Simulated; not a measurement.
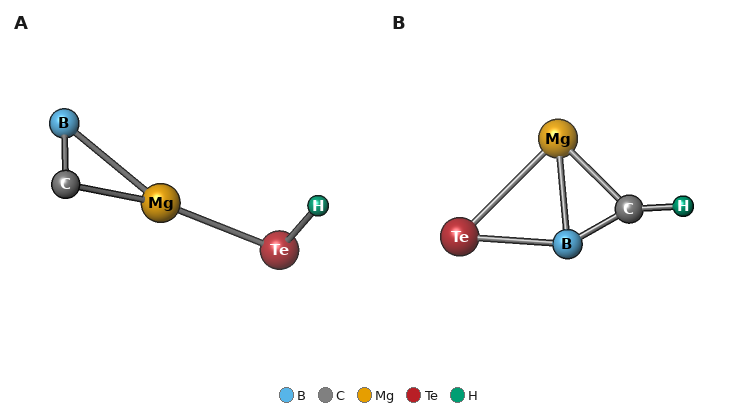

2 stationary structures of one formula. Geometries: PBE0-D4/def2-TZVP. Electronic energies: RHF-CCSD(T) (frozen core)/def2-TZVPP, without zero-point energy. No frequency run is at hand to confirm each as a minimum.

**Rank them by energy, lowest first.**

B is lowest (Cs); A lies 3.116 eV above it.

Give E(B) − E(A) in eV at these levels too: ωB97M-V/def2-TZVPP; PBE0-D4/def2-TZVPP; B3LYP-D4/def2-TZVPP; PBE-D4/def2-TZVPP; RHF-CCSD(T) (frozen core)/def2-TZVPP; PBE0-D4/def2-TZVP; r2SCAN-D4/def2-TZVPP.

```tsv
level	E(B) − E(A) (eV)
ωB97M-V/def2-TZVPP	−3.909
PBE0-D4/def2-TZVPP	−4.006
B3LYP-D4/def2-TZVPP	−3.748
PBE-D4/def2-TZVPP	−3.703
RHF-CCSD(T) (frozen core)/def2-TZVPP	−3.116
PBE0-D4/def2-TZVP	−4.006
r2SCAN-D4/def2-TZVPP	−3.827
```

Run times: 14 timed runs behind this (inputs of 5 atoms) needed 2.8 s to 1.9 min of wall time each (median 8.3 s), on 2 threads of Arm Neoverse V2. The hosts were shared, so the times are rough. The program was a development build.
